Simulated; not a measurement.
# CH4BrSi2 (doublet): what the fields show

```xyz
8

C    -1.1849    1.5804   -0.6434
Br    3.4335   -0.7263    0.0673
Si    0.3812    0.6857   -0.1187
Si    2.2176    0.4249   -1.4984
H    -2.0546    0.9061   -0.5783
H    -1.1065    1.9520   -1.6755
H    -1.3820    2.4359    0.0235
H     0.2638    0.1828    1.2888
```

Geometry: PBE0-D3(BJ)/def2-SVP.

All numbers below come from an electronic-structure code, isolated molecule in a Gaussian basis; Kohn-Sham density functional theory, functional PBE0.

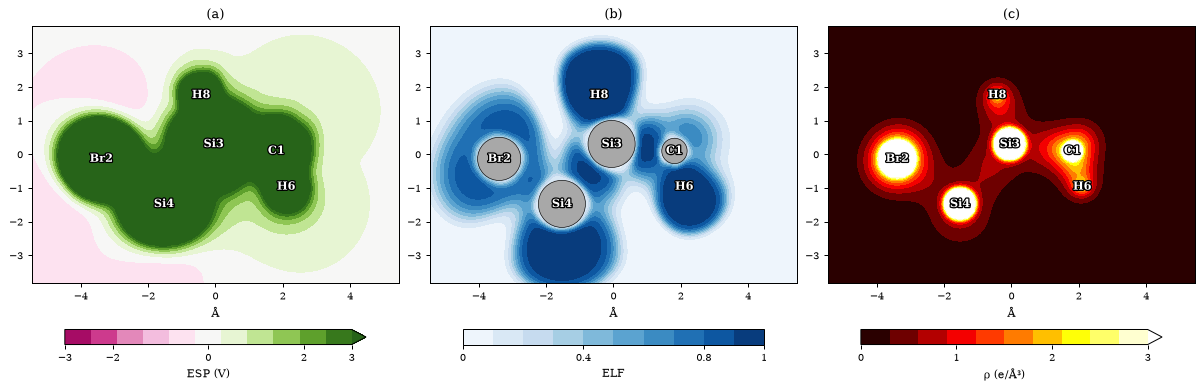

Figure 1. (a) molecular electrostatic potential; (b) electron localisation function; (c) electron density on the plane of atoms C1, Si3 and H8. Grey discs cover the atomic cores in the ELF map.

> Read the bonding off the picture.

The plane passes through C, Br, Si and H nuclei. C–Si (1.88 Å): ρ at the midpoint is about 0.94 e/Å³; the ELF peaks at about 0.95 between the atoms; localised, covalent bonding. Si–Br (2.29 Å): ρ is about 0.67 e/Å³ halfway, with its minimum of 0.53 e/Å³ about 0.8 Å from Si; the ELF peaks at about 0.80 between the atoms: a shared but strongly polarised pair. Si–Si (2.31 Å): ρ at the midpoint is about 0.62 e/Å³; the ELF peaks at about 0.95 between the atoms: a covalent bond. C–H (1.10 Å): ρ is about 1.9 e/Å³ halfway; the ELF climbs to about 1 towards the hydrogen, as it does in any bond to H (an ordinary covalent bond to hydrogen). Si–H (1.50 Å): ρ at the midpoint is about 0.79 e/Å³; the ELF climbs to about 1 towards the hydrogen. The ELF also peaks beside Si4 and Br2, away from the bonds: non-bonding electrons, paired or unpaired. In this plane, outside the dense part of the molecule, the potential is most negative (−0.7 V) near Br2.

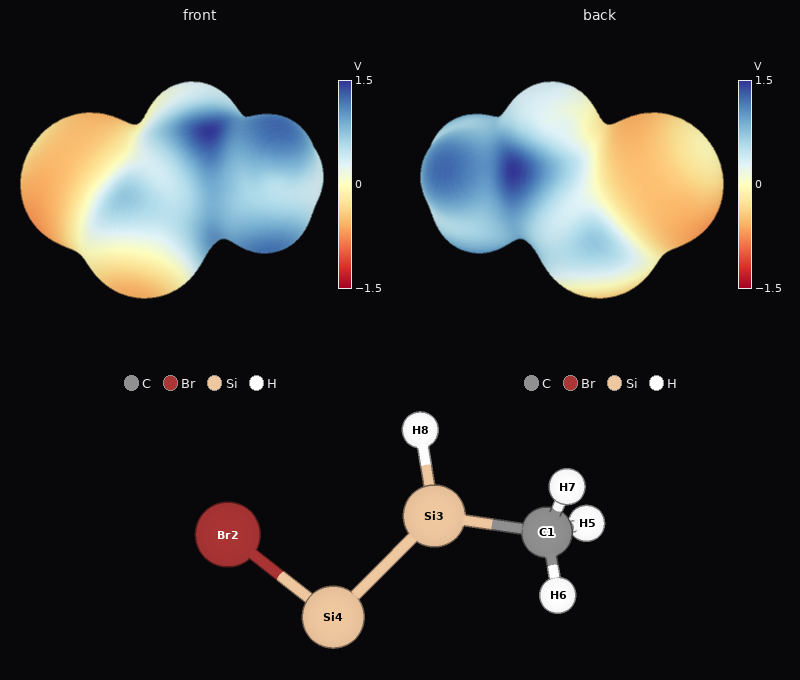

Figure 2. The molecular electrostatic potential painted on the density surface at 0.002 e/bohr³, seen from the front and from behind; the colour scale runs from red (negative) to blue (positive). The bare structure is drawn below in the same view.

> Where is the surface potential most negative and most positive?

The most negative region (about −0.7 V) lies over Br2, the most positive (about +1.4 V) over Si3.

> What dipole moment does the calculation give?

Its dipole moment is 3.40 D.

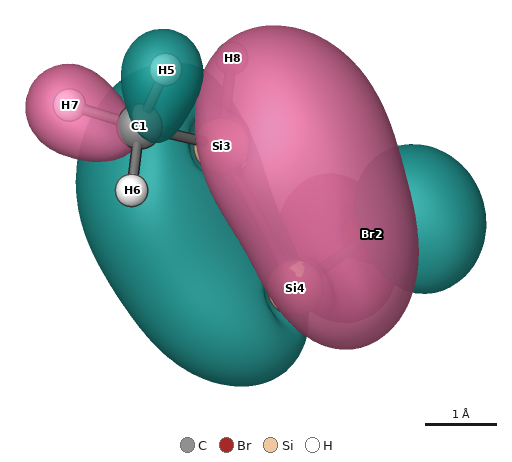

Figure 3. One frontier orbital at ±0.06 Å⁻³ᐟ² (teal and pink are the two phases), seen at an oblique angle.

> Which orbital is it: HOMO (α) or LUMO (α)?

The HOMO (α), at −6.12 eV. By Hirshfeld shares it lies mainly on Si3 (about 50 %), Si4 (about 30 %) and Br2 (about 10 %); π-bonding across Si3–Si4.

Run time: the run behind this (8 atoms in its input) took 13 s on 2 threads of Intel Xeon Platinum 8375C (Ice Lake). Command: `dft run input.yaml --threads 2 --pin off --max-ram 4350MiB --events-out events.jsonl --progress --plain --runs-dir runs`. The host was shared with other jobs. The program was a development build.
